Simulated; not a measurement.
**C3H12AlN (charge −1): geometry relaxation (part 1 of 2)**

- system: C3H12AlN, charge −1, multiplicity 2
- method: PBE0/def2-SVP, UKS

The geometry comes from this level: PBE0-D4/def2-TZVP. Figures and captions count atoms from 1; the log counts them from 0 in places.

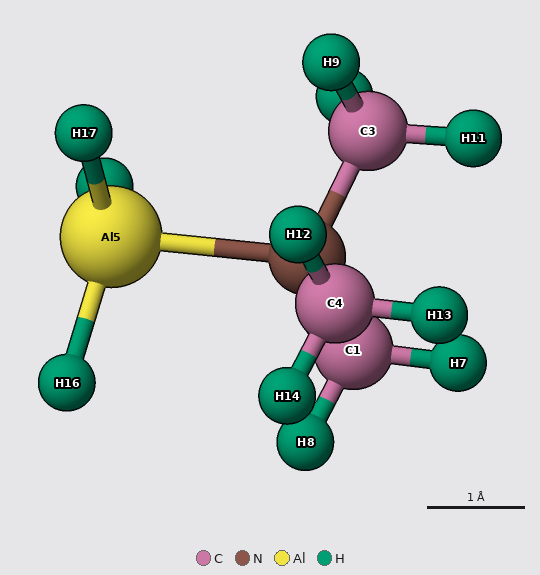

Figure 1. The starting structure (ball-and-stick view, seen at a tilt; atoms are numbered from 1 in the order of the input). Sticks mark near contacts.

## Key numbers

| quantity | value |
| --- | --- |
| outcome | converged |
| total energy | −418.129921 hartree |
| basis functions | 134 |
| largest force | 0.002 eV/Å |
| ⟨S²⟩ | 0.751 |
| SCF solution under orbital rotations | stable |
| hardware | 8 threads of Arm Neoverse V2, 24 GiB of memory available, shared host |
| wall time | 30 s (CPU time 3.6 min) |
| peak memory | 0.53 GiB |

## Input
```yaml
crystal:
  periodic: [false, false, false]
  atoms:
    - {symbol: C, position_ang: [-0.410030, 0.333490, -1.422360]}
    - {symbol: "N", position_ang: [0.091540, -0.040900, -0.095470]}
    - {symbol: C, position_ang: [1.374430, 0.621560, 0.164800]}
    - {symbol: C, position_ang: [0.248370, -1.496930, -0.007280]}
    - {symbol: Al, position_ang: [-1.266110, 0.565730, 1.320390]}
    - {symbol: H, position_ang: [-0.544290, 1.414480, -1.463590]}
    - {symbol: H, position_ang: [0.293440, 0.022320, -2.203250]}
    - {symbol: H, position_ang: [-1.374660, -0.145770, -1.589950]}
    - {symbol: H, position_ang: [1.721230, 0.353090, 1.162760]}
    - {symbol: H, position_ang: [1.236220, 1.701960, 0.121050]}
    - {symbol: H, position_ang: [2.123090, 0.318450, -0.576240]}
    - {symbol: H, position_ang: [0.596680, -1.760740, 0.991400]}
    - {symbol: H, position_ang: [0.969260, -1.853650, -0.751970]}
    - {symbol: H, position_ang: [-0.717070, -1.973220, -0.178530]}
    - {symbol: H, position_ang: [-1.270920, 2.146180, 1.036030]}
    - {symbol: H, position_ang: [-2.552060, -0.268800, 0.842230]}
    - {symbol: H, position_ang: [-0.519120, 0.062750, 2.649950]}
basis:
  gaussian:
    orbitals: def2-SVP
relax: {}
magnetization:
  spin_polarized: true
  initial_magnetization: 1
hamiltonian:
  xc: pbe0
total_charge: -1
```

Run as:
```bash
dft run in.yaml --threads 8 --pin off --max-ram 17400MiB --events-out events.jsonl --progress --plain --runs-dir runs
```

## Output
```
The last accepted step is kept in runs//last_step.txt (removed where the run ends without a failure and the disk answers)
Functional definition: PBE0
  name "PBE0"
  parameter a = 0.25
  parameter kappa = 0.804
  parameter beta = 0.06672455060314922
  exchange = (1 - a)*pbe_x(kappa = kappa, mu = beta*pi^2/3) + a*exact_x
  correlation = pbe_c(beta = beta)
1502 factors; integrals over basis functions are off by at most 3.5e-4 eV
mean field evaluation 1: about -11373.8420 eV, gradient 2.3e1 eV
mean field evaluation 2: about -11374.5958 eV, gradient 2.1e1 eV
mean field evaluation 4: about -11376.9455 eV, gradient 1.5e0 eV
mean field evaluation 8: about -11376.9986 eV, gradient 3.7e-2 eV
mean field evaluation 16: about -11376.9986 eV, gradient 8.1e-5 eV
mean field -11376.99862493 eV, -418.0969878594 hartree, gradient 2.9e-5 eV, S^2 0.752180; 2 other end points of the search recorded, 0 dependent functions left out
the calculation of the forces begins
reference -11376.99866395 eV, -418.0969892936 hartree; 26, 25 occupied and 108, 109 virtual orbitals, 1502 factors
relax step   1: F+E_penalty+E_count = -11376.99862493 eV  Δ(F+E_penalty+E_count) = +0.000e0 eV  max|allowed force component| = 8.216e-1 eV/Å  Δτ_max = 0.0000 Å  (39 SCF iters, accepted)
these checks for a lower state are left out or cut short: starts, cluster_reference, orbital_swaps, neighbouring_geometries, increment
1502 factors; integrals over basis functions are off by at most 3.7e-4 eV
mean field -11377.21351157 eV, -418.1048847978 hartree, gradient 4.5e-5 eV, S^2 0.752421; 0 other end points of the search recorded, 0 dependent functions left out
[... from here on the field's lines of each further geometry are left out, up to the last ...]
relax step   2: F+E_penalty+E_count = -11377.21351157 eV  Δ(F+E_penalty+E_count) = -2.149e-1 eV  max|allowed force component| = 9.724e-1 eV/Å  Δτ_max = 0.1072 Å  (32 SCF iters, accepted)
relax step   3: F+E_penalty+E_count = -11377.46713736 eV  Δ(F+E_penalty+E_count) = -2.536e-1 eV  max|allowed force component| = 6.065e-1 eV/Å  Δτ_max = 0.1968 Å  (35 SCF iters, accepted)
relax step   4: F+E_penalty+E_count = -11377.59560400 eV  Δ(F+E_penalty+E_count) = -1.285e-1 eV  max|allowed force component| = 6.263e-1 eV/Å  Δτ_max = 0.0852 Å  (30 SCF iters, accepted)
relax step   5: F+E_penalty+E_count = -11377.75774690 eV  Δ(F+E_penalty+E_count) = -1.621e-1 eV  max|allowed force component| = 5.723e-1 eV/Å  Δτ_max = 0.1946 Å  (31 SCF iters, accepted)
relax step   6: F+E_penalty+E_count = -11377.83326833 eV  Δ(F+E_penalty+E_count) = -7.552e-2 eV  max|allowed force component| = 1.213e-1 eV/Å  Δτ_max = 0.1948 Å  (30 SCF iters, accepted)
relax step   7: F+E_penalty+E_count = -11377.87854578 eV  Δ(F+E_penalty+E_count) = -4.528e-2 eV  max|allowed force component| = 7.520e-2 eV/Å  Δτ_max = 0.2000 Å  (31 SCF iters, accepted)
relax step   8: F+E_penalty+E_count = -11377.89021730 eV  Δ(F+E_penalty+E_count) = -1.167e-2 eV  max|allowed force component| = 7.657e-2 eV/Å  Δτ_max = 0.1387 Å  (30 SCF iters, accepted)
relax step   9: F+E_penalty+E_count = -11377.89357417 eV  Δ(F+E_penalty+E_count) = -3.357e-3 eV  max|allowed force component| = 2.436e-2 eV/Å  Δτ_max = 0.0554 Å  (26 SCF iters, accepted)
relax step  10: F+E_penalty+E_count = -11377.89443412 eV  Δ(F+E_penalty+E_count) = -8.600e-4 eV  max|allowed force component| = 1.050e-2 eV/Å  Δτ_max = 0.0497 Å  (26 SCF iters, accepted)
relax step  11: F+E_penalty+E_count = -11377.89462946 eV  Δ(F+E_penalty+E_count) = -1.953e-4 eV  max|allowed force component| = 5.883e-3 eV/Å  Δτ_max = 0.0260 Å  (25 SCF iters, accepted)
relax step  12: F+E_penalty+E_count = -11377.89472026 eV  Δ(F+E_penalty+E_count) = -9.080e-5 eV  max|allowed force component| = 4.473e-3 eV/Å  Δτ_max = 0.0224 Å  (24 SCF iters, accepted)
the calculation of the forces begins
reference -11377.89477682 eV, -418.1299208339 hartree; 26, 25 occupied and 108, 109 virtual orbitals, 1502 factors
relax step  13: F+E_penalty+E_count = -11377.89474171 eV  Δ(F+E_penalty+E_count) = -2.144e-5 eV  max|allowed force component| = 1.564e-3 eV/Å  Δτ_max = 0.0107 Å  (24 SCF iters, accepted)
```

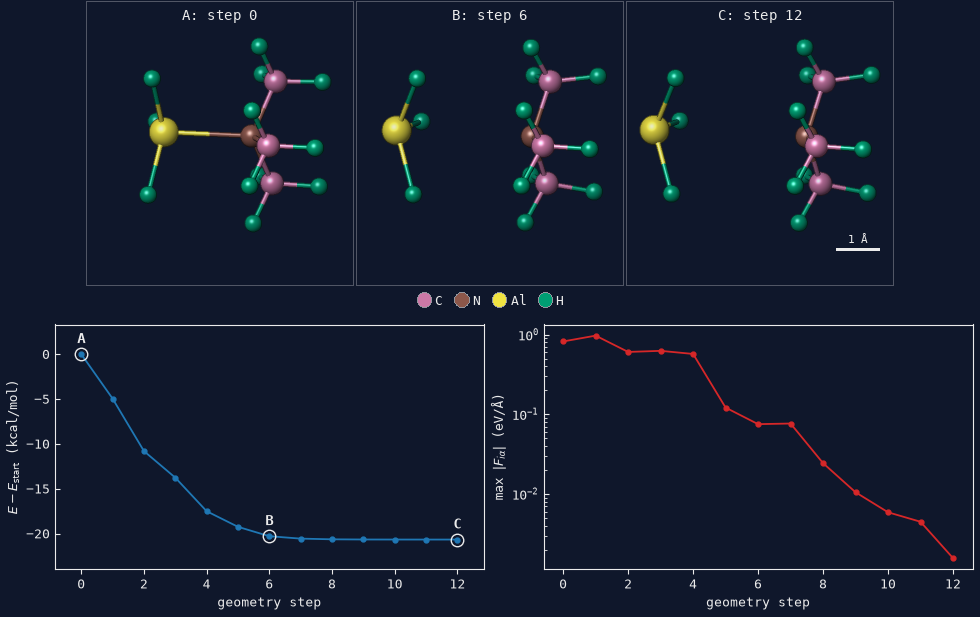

Figure 2. Frames of the relaxation (ball-and-stick view, seen at a tilt) above the curves, on which the letters mark them (the first geometry is step 0 here and step 1 in the log).

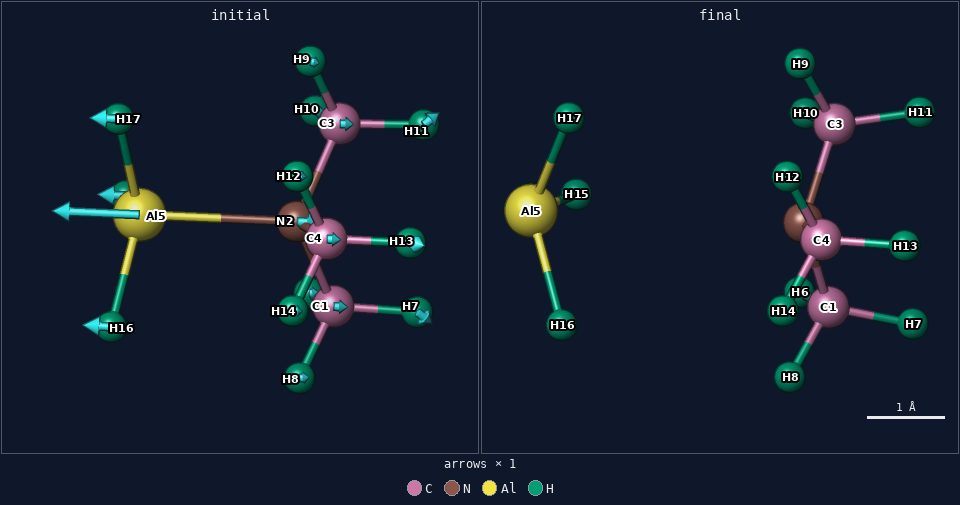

Figure 3. Before (left) and after (right) the relaxation, at one scale (ball-and-stick view, seen at a tilt). The teal arrows give the displacements, at true length. Over 12 geometry steps the energy falls by 20.7 kcal/mol. The largest force component goes from 0.82 to 0.0016 eV/Å. The atom that moves furthest after the best rigid fit is Al5 (1.15 Å). By element the largest moves are Al 1.15 Å, H 0.39 Å, N 0.35 Å, C 0.20 Å. Among the contacts that change: N2–Al5 2.053 → 3.555 Å, Al5–H15 1.606 → 1.650 Å, C1–N2 1.467 → 1.427 Å, C1–H7 1.096 → 1.121 Å. Bonds break: N2–Al5 (2.05 → 3.56 Å). Among the angles that change: H15–Al5–H16 117.2° → 111.5°, C1–N2–C3 110.1° → 115.2°, N2–C1–H7 110.6° → 114.0°. (Atoms are counted from 1 in the order of the input.)

```
1502 factors; integrals over basis functions are off by at most 3.6e-4 eV
mean field -11377.89474171 eV, -418.1299195437 hartree, gradient 1.0e-5 eV, S^2 0.751298; 1 other end points of the search recorded, 0 dependent functions left out
the calculation of the forces begins
reference -11377.89477682 eV, -418.1299208339 hartree; 26, 25 occupied and 108, 109 virtual orbitals, 1502 factors
Total energy: -11377.89477682 eV, -418.1299208339 hartree
Atom 0 at    -0.282412     0.276701    -1.560016 Å, force    -0.000319     0.000095     0.000899 eV/Å
Atom 1 at     0.321335    -0.143439    -0.336772 Å, force    -0.001564     0.000731     0.001240 eV/Å
Atom 2 at     1.503470     0.566445     0.032056 Å, force    -0.000654     0.000176     0.000595 eV/Å
Atom 3 at     0.375351    -1.556185    -0.140195 Å, force    -0.000549     0.000366     0.000614 eV/Å
Atom 4 at    -2.027166     0.905491     2.117578 Å, force     0.000430    -0.000229     0.000011 eV/Å
Atom 5 at    -0.444005     1.366160    -1.539290 Å, force     0.000269    -0.000172    -0.000284 eV/Å
Atom 6 at     0.319465     0.030984    -2.473648 Å, force     0.000599    -0.000259    -0.000755 eV/Å
Atom 7 at    -1.272916    -0.193571    -1.665882 Å, force     0.000311    -0.000095    -0.000275 eV/Å
Atom 8 at     1.787962     0.303287     1.063196 Å, force     0.000018    -0.000016    -0.000225 eV/Å
Atom 9 at     1.304953     1.649902     0.019684 Å, force     0.000193    -0.000166    -0.000167 eV/Å
Atom 10 at     2.382662     0.365501    -0.634275 Å, force     0.000695    -0.000259    -0.000598 eV/Å
Atom 11 at     0.683217    -1.775464     0.894490 Å, force     0.000040     0.000025    -0.000220 eV/Å
Atom 12 at     1.079489    -2.086446    -0.833280 Å, force     0.000646    -0.000355    -0.000604 eV/Å
Atom 13 at    -0.628764    -1.988485    -0.275515 Å, force     0.000259    -0.000048    -0.000154 eV/Å
Atom 14 at    -1.524745     2.252407     1.307049 Å, force    -0.000340    -0.000186     0.000212 eV/Å
Atom 15 at    -2.800899    -0.150758     1.112966 Å, force    -0.000056     0.000368     0.000245 eV/Å
Atom 16 at    -0.776999     0.177469     2.911825 Å, force     0.000020     0.000023    -0.000535 eV/Å
Dipole moment:     1.565163    -0.699086    -1.635438 e Å
```

## Trajectory as extended XYZ (Å, eV, eV/Å), 13 frames, from step=1 to step=13
```
17
Properties=species:S:1:pos:R:3:forces:R:3 step=1 energy=-11376.99863
C    -0.4100    0.3335   -1.4224    0.0769  -0.0482   0.0888
N     0.0915   -0.0409   -0.0955    0.5089  -0.2271  -0.5315
C     1.3744    0.6216    0.1648   -0.0864  -0.0745  -0.0559
C     0.2484   -1.4969   -0.0073    0.0165   0.1195  -0.0402
Al   -1.2661    0.5657    1.3204   -0.7879   0.3519   0.8216
H    -0.5443    1.4145   -1.4636   -0.0179   0.5743   0.1064
H     0.2934    0.0223   -2.2033    0.4022  -0.1917  -0.2737
H    -1.3747   -0.1458   -1.5899   -0.4910  -0.3151   0.0343
H     1.7212    0.3531    1.1628    0.0721  -0.2242   0.5346
H     1.2362    1.7020    0.1211   -0.2040   0.5442  -0.0592
H     2.1231    0.3185   -0.5762    0.2613  -0.2147  -0.3991
H     0.5967   -1.7607    0.9914    0.1894  -0.0032   0.5528
H     0.9693   -1.8537   -0.7520    0.3509  -0.0468  -0.3854
H    -0.7171   -1.9732   -0.1785   -0.5593  -0.1246  -0.1138
H    -1.2709    2.1462    1.0360    0.1359   0.3531  -0.2172
H    -2.5521   -0.2688    0.8422   -0.2001  -0.2798  -0.2682
H    -0.5191    0.0628    2.6500    0.3325  -0.1932   0.2058
17
Properties=species:S:1:pos:R:3:forces:R:3 step=2 energy=-11377.21351
C    -0.4207    0.3385   -1.4139    0.0809  -0.0535   0.1277
N     0.0841   -0.0376   -0.0877    0.4752  -0.2123  -0.4963
C     1.3664    0.6269    0.1755   -0.1235  -0.0862  -0.0546
C     0.2387   -1.4946    0.0032    0.0054   0.1563  -0.0348
Al   -1.3050    0.5831    1.3609   -0.9315   0.4161   0.9724
H    -0.5510    1.4328   -1.4394   -0.0255   0.0799   0.0341
H     0.2976    0.0196   -2.1939    0.0665  -0.0266  -0.1072
H    -1.3950   -0.1537   -1.5680   -0.0823  -0.0275   0.0253
H     1.7030    0.3458    1.1868   -0.0119  -0.0156   0.0892
H     1.2102    1.7170    0.1272   -0.0453   0.0768   0.0167
H     2.1141    0.3130   -0.5785    0.1029  -0.0208  -0.0748
H     0.5912   -1.7447    1.0172    0.0004   0.0072   0.0909
H     0.9686   -1.8430   -0.7531    0.0801  -0.0640  -0.0783
H    -0.7446   -1.9609   -0.1721   -0.0900  -0.0072   0.0101
H    -1.2033    2.1691    0.9561    0.1833   0.0702  -0.2187
H    -2.5277   -0.3269    0.7555    0.0597  -0.1621  -0.2377
H    -0.4266    0.0155    2.6242    0.2557  -0.1309  -0.0640
```
